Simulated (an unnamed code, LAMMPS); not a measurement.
# Rapidly quenched Fe77P23 (at. %) (66 atoms): cheaper and dearer calculations compared, part 2 of 3

One fixed geometry of rapidly quenched Fe77P23 (at. %) (66 atoms) is solved on a ladder of settings. A setting counts as converged where the r.m.s. difference of forces stays under 1 % of the r.m.s. force.

unnamed code; Kohn-Sham DFT, PBE, PAW (set soft_2), plane waves.

The cell: 51 Fe and 15 P. The quench rate of 100 K/ps far exceeds what a furnace or splat quench reaches. The starting topology of bonds comes from the classical model.

So far. Step 3 (Plane-wave single point): The r.m.s. force component of 0.59 eV/Å and the pressure of -6.8 GPa set the scale for the differences below.

## (4) Support functions low

With localised support functions most steps grow linearly with size, though the diagonalisation grows faster unless the density matrix is cut; this run measures error and cost at this size. The level low gives here a grid of 48×48×48 points and a radius of 3.68 Å.

This step: Kohn-Sham DFT, PBE, PAW (set soft_2), localised support functions (low) (unnamed code).

input.yaml reads:

```yaml
crystal:
  lattice:
    - [9.68938, 0.0, 0.0]
    - [0.0, 9.68938, 0.0]
    - [0.0, 0.0, 9.68938]
  atoms:
    [... the 66 atom lines of step 3 ...]
magnetization:
  spin_polarized: true
kpoints:
  mp_grid: { grid: [2, 2, 2] }
hamiltonian:
  xc: pbe
scf:
  occupations: { method: fermi_dirac, width: 0.1 }
  eigensolver: { kind: { support_functions: { accuracy: low } } }
  max_iter: 150
  lower_state_search: "off"
output:
  forces: true
  stress: true
```

Started as:

```bash
> dft run input.yaml --threads 4 --pin off --max-ram 15872MiB --backend cpu --events-out ev --progress --plain --runs-dir out
```

Numbers of over 12 decimals in the logs are rounded to 6 here.

What it wrote:

```text
Warning: scf.eigensolver.kind.support_functions: disabling space-group detection — the functions' gradient is summed over unrotated k-points, so no spatial operation reduces the k-mesh or symmetrises the density; time reversal is kept, so that k and −k are solved as one point where they differ and the mesh holds both, and exact exchange and, on two spinor components, a DFT+U term hold to it where the run has them: [...]
settings of this run that can trade accuracy for cost: scf.eigensolver.kind.support_functions; scf.eigensolver.kind.support_functions.accuracy: low [...]
no check for spin states of lower energy is made in this run (scf.lower_state_search: off)
[...]
Crystal: 66 atoms, lattice volume = 909.679 Å³
Basis set: ecut = 420 eV, 17845 PW (Γ), exchange–correlation on 144×144×144 points (8 copies of the dense FFT grid, shifted against one another)
Bands: 602, of which v1, the nominal top of the filled ones, is band 446 counted from 1 (445 counted from 0)
Symmetry: 1 space group operations
k-points: 8
[...]
Starting moments: Σ|m| = 112.2 μB on 51 of 66 sites
Other spin states: not tried
[...]
Eigensolver: Support functions (low, 48×48×48 points, laid for a spacing of at most 0.228497 Å, radius 3.681447 Å, 2 species' potentials softened for the grid, 2 wholly corrected for its errors in the mean over positions, 2 with the egg-box correction, energy correction by stochastic trace)
[...]
SCF iter   1: F=—  HF=-239824.896431 eV  |F-HF|=—  |Δ(HF+E_count)|=         —  Δρ=6.21e-2 (↑4.07e-2 ↓6.21e-2)  dr2=2.97e2  dr2_m=6.26e0  M=101.200 μB ∫|m|=105.708 μB  β_m=0.30  ethr=1.00e-1
[...]
SCF iter   2: F=—  HF=-239846.311396 eV  |F-HF|=—  |Δ(HF+E_count)|=    2.14e1  Δρ=8.62e-2 (↑7.41e-2 ↓8.62e-2)  dr2=2.39e2  dr2_m=6.64e0  M=93.068 μB ∫|m|=98.331 μB  β_m=0.30  ethr=3.34e-2
[...]
SCF iter  13: F=—  HF=-239832.262768 eV  |F-HF|=—  |Δ(HF+E_count)|=   1.21e-1  Δρ=7.60e-3 (↑7.47e-3 ↓7.60e-3)  dr2=3.45e-1  dr2_m=4.39e-1  M=105.857 μB ∫|m|=114.607 μB  β_m=1.20  ethr=2.04e-4
[...]
SCF iter  15: F=—  HF=-239832.343331 eV  |F-HF|=—  |Δ(HF+E_count)|=   5.86e-2  Δρ=3.02e-3 (↑3.02e-3 ↓2.93e-3)  dr2=4.35e-1  dr2_m=1.69e-2  M=106.939 μB ∫|m|=116.093 μB  β_m=1.20  ethr=3.87e-5  κ⁻¹=8.7e-2(r=2)
[...]
SCF iter  63: F=—  HF=-239832.676320 eV  |F-HF|=—  |Δ(HF+E_count)|=   5.88e-4  Δρ=1.73e-5 (↑1.50e-5 ↓1.73e-5)  dr2=1.24e-6  dr2_m=1.86e-6  M=109.445 μB ∫|m|=118.865 μB  β_m=1.20  ethr=1.19e-10  κ⁻¹=4.4e-4(r=8)
SCF iter  64: F=-239832.676893 eV  HF=-239832.676890 eV  |F-HF|=3.21e-6  |Δ(HF+E_count)|=   5.70e-4  Δρ=1.46e-5 (↑1.17e-5 ↓1.46e-5)  dr2=1.65e-6  dr2_m=1.15e-6  M=109.441 μB ∫|m|=118.860 μB  ethr=1.19e-10
SCF 1 converged in 64 iterations: F = -239832.714046 eV  dr2 = 1.65e-6
[...]
this state was not tested for a lower state beside it, because the mixer in use, unlike msr1, does not test its closes by its own steps (another_mixer; see scf.mixing.algorithm and scf.lower_state_search)
SCF converged after 64 iterations
Magnetization: 109.4413 μB (500.2206 up, 390.7794 down)
Absolute magnetization: 118.8729 μB (∫|ρ↑−ρ↓|, with the PAW one-centre terms)
[...]
Per-site moments (μB) at R_I (Å): [(2.328162, 0.960686), (2.102446, 0.907539), (1.671858, 0.901601), (2.291118, 0.961263), (2.010246, 0.975328), [...]
Free energy (F): -239832.714046 eV
[...]
Internal energy: -239830.461985 eV  (E = F + TS)
E sigma→0 (E₀):  -239831.588015 eV
Entropy (-TS):   -2.252061 eV (-34.122 meV/atom)
Fermi energy:    13.980872 eV
[...]
Σ components = -239832.714046   (vs F -239832.714046, Δ=0.00e0)
--- Forces (eV/Å), atoms counted from 1 ---
  atom   1  Fe     0.15536601    -0.04789715     0.62420781
  atom   2  Fe    -0.61273491     0.37259623    -0.02818529
  atom   3  Fe    -0.39120366    -0.26134759    -0.96666932
  atom   4  Fe    -0.57577289    -0.50074914     0.18177098
[...]
atom  66  P     -0.22448660     0.17024542    -0.00980464
  max |Σ_I F_I| component: 2.07e-3 eV/Å
--- Stress (GPa, compression-positive) ---
       -6.297635       0.422484       0.752282
        0.422484      -5.813928      -0.552339
        0.752282      -0.552346      -8.255060
  P = ⅓ Tr σ = -6.7889 GPa (-67.889 kbar)
--- Band table (eV; the first three rows and the last of 16) ---
[...]
guard bands above this table: 82 of the run's 602 bands (output.publish_guard_bands: true publishes all)
[...]
```

Wall time 33 min (4 threads of Arm Neoverse V1, shared host); peak memory 3.4 GiB.

The program notes that the band table was not solved further than the SCF left it, the stability of the SCF solution was not settled and it switched symmetry off.

Keys that differ from the reference: support_functions.accuracy = "low" and scf.max_iter = 150.

Forces differ from the reference by 1.1 meV/Å r.m.s., 0.19 % of their size, well within a tolerance of 1 %; the energy by -3.0 meV/atom.

## (5) Cutoff 500 eV

The basis is enlarged, to see how much basis error the reference still holds. It goes from 420 to 500 eV.

This step: Kohn-Sham DFT, PBE, PAW (set soft_2), plane waves (unnamed code).

input.yaml, the sections that differ from step 4:

```yaml
scf:
  occupations: { method: fermi_dirac, width: 0.1 }
  lower_state_search: "off"
output:
  forces: true
  stress: true
  populations: true
  dos:
    method: { smearing: { sigma: 0.1 } }
    de: 0.1
    projected: { site_lists: { Fe: [Fe], P: [P] } }
  eigenvalues: true
basis:
  ecutwfc: "500 eV"
# crystal, magnetization, kpoints, hamiltonian: as in step 4
```

What it wrote:

```text
[...]
Crystal: 66 atoms, lattice volume = 909.679 Å³
Basis set: ecut = 500 eV, 23031 PW (Γ), exchange–correlation on 144×144×144 points (8 copies of the dense FFT grid, shifted against one another)
Bands: 602, of which v1, the nominal top of the filled ones, is band 446 counted from 1 (445 counted from 0)
Symmetry: 1 space group operations
[...]
k-points: 8
[...]
Starting moments: Σ|m| = 112.2 μB on 51 of 66 sites
[...]
SCF iter   1: F=—  HF=-239849.200621 eV  |F-HF|=—  |Δ(HF+E_count)|=         —  Δρ=6.05e-2 (↑3.63e-2 ↓6.05e-2)  dr2=2.87e2  dr2_m=6.20e0  M=101.789 μB ∫|m|=106.406 μB  β_m=0.30  ethr=3.10e-3  ⟨swp⟩=5.5  Hψ=34218  notcnv=0  defer=295
[...]
SCF iter   3: F=—  HF=-239844.155131 eV  |F-HF|=—  |Δ(HF+E_count)|=    3.36e0  Δρ=7.26e-2 (↑4.12e-2 ↓7.26e-2)  dr2=2.67e2  dr2_m=4.29e0  M=100.832 μB ∫|m|=107.012 μB  β_m=0.30  ethr=3.10e-3  ⟨swp⟩=3.6  Hψ=19980  notcnv=0  defer=1051
[...]
SCF iter  13: F=—  HF=-239832.519667 eV  |F-HF|=—  |Δ(HF+E_count)|=   3.29e-2  Δρ=5.87e-3 (↑5.03e-3 ↓5.87e-3)  dr2=4.72e-2  dr2_m=2.42e-1  M=107.198 μB ∫|m|=116.069 μB  β_m=0.30  ethr=1.81e-5  ⟨swp⟩=1.0  Hψ=8949  notcnv=0  defer=998
[...]
SCF iter  15: F=—  HF=-239832.685222 eV  |F-HF|=—  |Δ(HF+E_count)|=   1.37e-1  Δρ=1.14e-2 (↑6.00e-3 ↓1.14e-2)  dr2=2.96e0  dr2_m=1.73e-1  M=108.157 μB ∫|m|=117.265 μB  β_m=0.15  ethr=5.30e-6  ⟨swp⟩=2.0  Hψ=17243  notcnv=0  defer=998  recentre
[...]
SCF iter  49: F=—  HF=-239832.632410 eV  |F-HF|=—  |Δ(HF+E_count)|=   7.01e-9  Δρ=4.18e-6 (↑2.23e-6 ↓4.18e-6)  dr2=4.31e-7  dr2_m=1.65e-8  M=109.396 μB ∫|m|=118.793 μB  β_m=0.20  ethr=2.37e-11  ⟨swp⟩=2.0  Hψ=10275  notcnv=0  defer=992
SCF iter  50: F=-239832.632410 eV  HF=-239832.632410 eV  |F-HF|=3.71e-8  |Δ(HF+E_count)|=   1.07e-8  Δρ=1.26e-6 (↑1.26e-6 ↓1.07e-6)  dr2=4.09e-8  dr2_m=5.05e-9  M=109.396 μB ∫|m|=118.793 μB  ethr=1.12e-11  ⟨swp⟩=10.0  Hψ=40801  notcnv=0
SCF 1 converged in 50 iterations: F = -239832.632410 eV  dr2 = 4.09e-8
[...]
SCF converged after 50 iterations
Magnetization: 109.3961 μB (500.1981 up, 390.8019 down)
Absolute magnetization: 118.8052 μB (∫|ρ↑−ρ↓|, with the PAW one-centre terms)
[...]
Per-site moments (μB) at R_I (Å): [(2.327696, 0.960686), (2.101947, 0.907539), (1.671158, 0.901601), (2.290473, 0.961263), (2.009778, 0.975328), [...]
Free energy (F): -239832.632410 eV
[...]
Internal energy: -239830.378218 eV  (E = F + TS)
E sigma→0 (E₀):  -239831.505314 eV
Entropy (-TS):   -2.254192 eV (-34.154 meV/atom)
Fermi energy:    13.980837 eV
[...]
Σ components = -239832.632410   (vs F -239832.632410, Δ=0.00e0)
--- Forces (eV/Å), atoms counted from 1 ---
  atom   1  Fe     0.15557939    -0.04778072     0.62435421
  atom   2  Fe    -0.61171266     0.37245251    -0.02720775
  atom   3  Fe    -0.39188652    -0.26164544    -0.96713650
  atom   4  Fe    -0.57533026    -0.50070805     0.18298531
[...]
atom  66  P     -0.22423424     0.17016216    -0.01005464
  max |Σ_I F_I| component: 5.74e-6 eV/Å
--- Stress (GPa, compression-positive) ---
       -6.311492       0.422398       0.751988
        0.422398      -5.830031      -0.552223
        0.751988      -0.552224      -8.271415
  P = ⅓ Tr σ = -6.8043 GPa (-68.043 kbar)
--- Band table (eV; the first three rows and the last of 16) ---
[...]
--- Löwdin populations: 66 sites ---
  site symbol       q [e]    m [muB]
     0     Fe     15.7530     2.4059
     1     Fe     15.6813     2.1990
     2     Fe     15.7383     1.7471
[...]
65      P      5.2918    -0.1828
  spilling = 0.012277 (of n_electrons = 891.000000)
```

Elapsed: 31 min, on 4 threads; peak memory 10 GiB.

The program notes that it cut back its work space to fit the memory limit.

Forces differ from the reference by 0.40 meV/Å r.m.s., 0.068 % of their size, well within a tolerance of 1 %; the energy by -1.8 meV/atom.

## (6) Cutoff 250 eV

The basis is cut, and this run measures the price in accuracy. It goes from 420 to 250 eV.

input.yaml: that of step 5 with these lines changed.

```diff
@@ -21,3 +21,3 @@
   dos:
-    method: { smearing: { sigma: 0.1 } }
+    method: { smearing: { sigma: 0.15 } }
     de: 0.1
@@ -26,2 +26,2 @@
 basis:
-  ecutwfc: "500 eV"
+  ecutwfc: "250 eV"
```

What it wrote:

```text
Warning: basis.ecutwfc = 250 eV is below the records' recommended 420 eV, and the density's cutoff is lower with it unless basis.ecutrho_ratio is high enough to keep the records' density cutoff: compare with a run at a higher cutoff
[...]
Crystal: 66 atoms, lattice volume = 909.679 Å³
Basis set: ecut = 250 eV, 8217 PW (Γ), exchange–correlation on 100×100×100 points (8 copies of the dense FFT grid, shifted against one another)
Bands: 602, of which v1, the nominal top of the filled ones, is band 446 counted from 1 (445 counted from 0)
Symmetry: 1 space group operations
[...]
k-points: 8
[...]
Starting moments: Σ|m| = 112.2 μB on 51 of 66 sites
[...]
SCF iter   1: F=—  HF=-239701.426518 eV  |F-HF|=—  |Δ(HF+E_count)|=         —  Δρ=6.30e-2 (↑3.89e-2 ↓6.30e-2)  dr2=2.62e2  dr2_m=6.40e0  M=103.679 μB ∫|m|=108.140 μB  β_m=0.30  ethr=3.10e-3  ⟨swp⟩=5.0  Hψ=31365  notcnv=0  defer=508
[...]
SCF iter  46: F=-239682.222758 eV  HF=-239682.222758 eV  |F-HF|=1.20e-8  |Δ(HF+E_count)|=   5.68e-9  Δρ=1.21e-6 (↑1.21e-6 ↓8.68e-7)  dr2=1.97e-8  dr2_m=4.43e-9  M=116.755 μB ∫|m|=126.593 μB  ethr=1.12e-11  ⟨swp⟩=9.9  Hψ=35785  notcnv=0
SCF 1 converged in 46 iterations: F = -239682.222758 eV  dr2 = 1.97e-8
[...]
SCF converged after 46 iterations
Magnetization: 116.7546 μB (503.8773 up, 387.1227 down)
Absolute magnetization: 126.6045 μB (∫|ρ↑−ρ↓|, with the PAW one-centre terms)
[...]
Per-site moments (μB) at R_I (Å): [(2.523385, 0.960686), (2.299625, 0.907539), (1.816510, 0.901601), (2.481916, 0.961263), (2.156643, 0.975328), [...]
Free energy (F): -239682.222758 eV
[...]
Internal energy: -239680.038014 eV  (E = F + TS)
E sigma→0 (E₀):  -239681.130386 eV
Entropy (-TS):   -2.184744 eV (-33.102 meV/atom)
Fermi energy:    13.905128 eV
[...]
--- Forces (eV/Å), atoms counted from 1 ---
  atom   1  Fe    -0.15457231    -0.03890433     0.59839527
  atom   2  Fe    -0.61386367    -0.34431573     0.24574811
  atom   3  Fe    -0.53222642    -0.30430935    -0.18001649
  atom   4  Fe    -0.97878760    -0.18469582     0.06975475
  atom   5  Fe     0.09553726    -0.50624937     0.19448376
  atom   6  Fe     0.27602223     0.38994106    -1.46385675
  atom   7  Fe    -0.40947881     0.91666651    -0.59187909
  atom   8  Fe     1.53475828     0.46514579    -0.59096340
  atom   9  Fe     1.53365819    -1.04332814    -0.31362256
  atom  10  Fe    -0.20122710     1.07821785    -0.05607960
  atom  11  Fe    -1.59992503     0.80819740    -1.02012651
  atom  12  Fe     0.18067082     1.65195609     0.57652149
  atom  13  Fe     1.67507490    -0.14505593    -0.34057831
  atom  14  Fe    -1.68706658    -0.23394409    -0.84077134
[...]
atom  65  P      0.56854718    -0.31073393    -0.55174975
  atom  66  P     -0.22300678     0.06758063    -0.19785434
  max |Σ_I F_I| component: 2.23e-5 eV/Å
--- Stress (GPa, compression-positive) ---
        3.493573       0.633465       0.479582
        0.633465       5.009357      -0.616064
        0.479582      -0.616064       1.692988
  P = ⅓ Tr σ = 3.3986 GPa (33.986 kbar)
--- Band table (eV; the first three rows and the last of 16) ---
[...]
--- Löwdin populations: 66 sites ---
  site symbol       q [e]    m [muB]
     0     Fe     15.7824     2.5771
     1     Fe     15.7039     2.3756
     2     Fe     15.7750     1.8799
[...]
65      P      5.3050    -0.1678
  spilling = 0.010512 (of n_electrons = 891.000000)
```

The job ended after 12 min (4 threads; peak memory 6.5 GiB).

The program notes that the cutoff lies under the one recommended for these potentials.

Forces differ from the reference by 305 meV/Å r.m.s., 52 % of their size; the energy by +2277 meV/atom and the pressure by +10 GPa. The magnetic state differs (moment 116.8 against 109.4 μB, single sites by up to 0.3 μB), so this needn't be the setting's effect alone.

## (7) Γ point alone

Dropping to Γ tests how far the cell itself samples the zone.

input.yaml, the sections that differ from step 6:

```yaml
kpoints:
  mp_grid: { grid: [1, 1, 1] }
output:
  forces: true
  stress: true
  populations: true
  dos:
    method: { smearing: { sigma: 0.1 } }
    de: 0.1
    projected: { site_lists: { Fe: [Fe], P: [P] } }
  eigenvalues: true
# crystal, magnetization, hamiltonian, scf: as in step 6
# basis: removed
```

What it wrote:

```text
[...]
Crystal: 66 atoms, lattice volume = 909.679 Å³
Basis set: ecut = 420 eV, 17845 PW (Γ), exchange–correlation on 144×144×144 points (8 copies of the dense FFT grid, shifted against one another)
Bands: 602, of which v1, the nominal top of the filled ones, is band 446 counted from 1 (445 counted from 0)
Symmetry: 1 space group operations
[...]
k-points: 1
[...]
Starting moments: Σ|m| = 112.2 μB on 51 of 66 sites
[...]
SCF iter   1: F=—  HF=-239848.471736 eV  |F-HF|=—  |Δ(HF+E_count)|=         —  Δρ=6.04e-2 (↑3.54e-2 ↓6.04e-2)  dr2=2.82e2  dr2_m=6.00e0  M=99.844 μB ∫|m|=104.787 μB  β_m=0.30  ethr=3.10e-3  ⟨swp⟩=5.5  Hψ=4279  notcnv=0  defer=34
[...]
SCF iter  61: F=-239832.166330 eV  HF=-239832.166330 eV  |F-HF|=5.20e-8  |Δ(HF+E_count)|=   4.31e-9  Δρ=1.91e-6 (↑1.91e-6 ↓1.68e-6)  dr2=6.94e-8  dr2_m=1.31e-8  M=106.848 μB ∫|m|=116.360 μB  ethr=1.12e-11  ⟨swp⟩=10.0  Hψ=4871  notcnv=0
SCF 1 converged in 61 iterations: F = -239832.166330 eV  dr2 = 6.94e-8
[...]
SCF converged after 61 iterations
Magnetization: 106.8477 μB (498.9239 up, 392.0761 down)
Absolute magnetization: 116.3924 μB (∫|ρ↑−ρ↓|, with the PAW one-centre terms)
[...]
Per-site moments (μB) at R_I (Å): [(2.278702, 0.960686), (2.083384, 0.907539), (1.649728, 0.901601), (2.224088, 0.961263), (1.965606, 0.975328), [...]
Free energy (F): -239832.166330 eV
[...]
Internal energy: -239829.966681 eV  (E = F + TS)
E sigma→0 (E₀):  -239831.066505 eV
Entropy (-TS):   -2.199649 eV (-33.328 meV/atom)
Fermi energy:    13.984098 eV
[...]
--- Forces (eV/Å), atoms counted from 1 ---
  atom   1  Fe     0.19261010    -0.13448707     0.65983197
  atom   2  Fe    -0.62956638     0.31027616    -0.03393765
  atom   3  Fe    -0.25025036    -0.13804337    -0.93303642
  atom   4  Fe    -0.49262658    -0.49807714     0.19108646
  atom   5  Fe     0.09334793    -0.52729351    -0.08120375
  atom   6  Fe     0.43877743     0.33735385    -0.63864553
  atom   7  Fe    -0.43459453     0.08002604    -0.43400030
  atom   8  Fe     1.45957894     0.34800699    -0.92334472
  atom   9  Fe     1.25932169    -0.36418895    -0.12514819
  atom  10  Fe     0.04947491     0.71181778    -0.03175180
  atom  11  Fe    -1.27150412     0.41083856    -0.59904008
  atom  12  Fe     0.59431152     0.91486207     0.58587619
  atom  13  Fe     0.92396041    -0.23174662    -0.09035283
  atom  14  Fe    -1.32016361    -0.00074050    -0.41716393
[...]
atom  65  P      0.53830236    -0.11290108    -0.65297514
  atom  66  P     -0.05539159     0.20586737    -0.16703777
  max |Σ_I F_I| component: 5.68e-5 eV/Å
--- Stress (GPa, compression-positive) ---
       -6.722594       0.418723       0.835316
        0.418723      -6.326399      -0.552504
        0.835316      -0.552505      -8.814735
  P = ⅓ Tr σ = -7.2879 GPa (-72.879 kbar)
--- Band table (eV) ---
[...]
--- Löwdin populations: 66 sites ---
  site symbol       q [e]    m [muB]
     0     Fe     15.7493     2.3474
     1     Fe     15.6706     2.1696
     2     Fe     15.7322     1.7244
[...]
65      P      5.3137    -0.1574
  spilling = 0.012388 (of n_electrons = 891.000000)
```

Elapsed: 3.7 min, on 4 threads; peak memory 2.9 GiB.

Forces differ from the reference by 70 meV/Å r.m.s., 12 % of their size; the energy by +5.3 meV/atom and the pressure by -0.49 GPa. The magnetic state differs (moment 106.8 against 109.4 μB, single sites by up to 0.4 μB), so this needn't be the setting's effect alone.

## (8) Cost against change

Each row is set against the plane-wave reference (Kohn-Sham DFT, PBE, PAW (set soft_2), plane waves; r.m.s. force component 0.592 eV/Å). Energies are set beside the reference only for runs with its functional, potentials and electron count. The program adds a Pulay correction for the finite basis to its stress, so pressure follows the cutoff otherwise than in a code without one. Times are for 4 threads of Arm Neoverse V1, shared host. The reference's time includes the DOS and grids, which some other runs skip.

| run | Δ force, r.m.s. (meV/Å) | share of r.m.s. force (%) | Δ energy (meV/atom) | Δ pressure (GPa) | cycles | time | host memory (GiB) | moment (μB) |
| --- | --- | --- | --- | --- | --- | --- | --- | --- |
| reference | - | - | - | - | 47 | 24 min | 11 | 109.4 |
| support functions low | 1.10 | 0.186 | -3.04 | 0.0129 | 64 | 33 min | 3.4 | 109.4 |
| cutoff 500 eV | 0.404 | 0.0682 | -1.80 | -0.0026 | 50 | 31 min | 10 | 109.4 |
| cutoff 250 eV † | 305 | 51.6 | 2277 | 10.2 | 46 | 12 min | 6.5 | 116.8 |
| Γ point alone † | 69.9 | 11.8 | 5.26 | -0.486 | 61 | 3.7 min | 2.9 | 106.8 |

† The run ended on another magnetic state or by a fallback minimiser, so its differences needn't be the setting's alone.

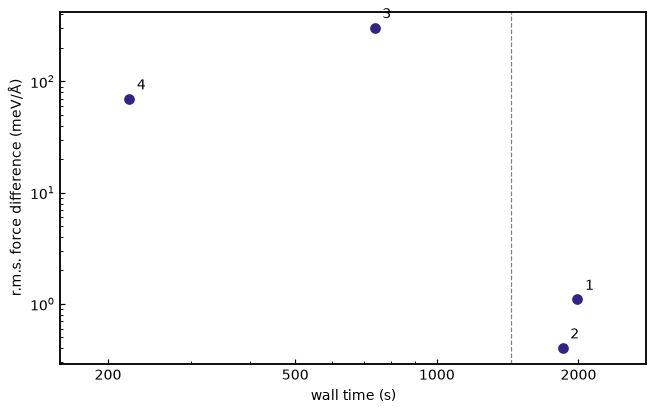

Force difference from the reference against wall time; the dashed line marks the reference's time. Points: 1 support functions low; 2 cutoff 500 eV; 3 cutoff 250 eV; 4 Γ point alone.

[end of part 2 of 3]

[Logs are printed without paths, hosts, clocks, repeated set-up lines and the standing remarks that a program may print on its own settings, such as how far it seeks lower states.]

[Hosts, paths, dates, database ids (printed as entryN), source tags and the programs' standing remarks are cut or masked in the printed files.]
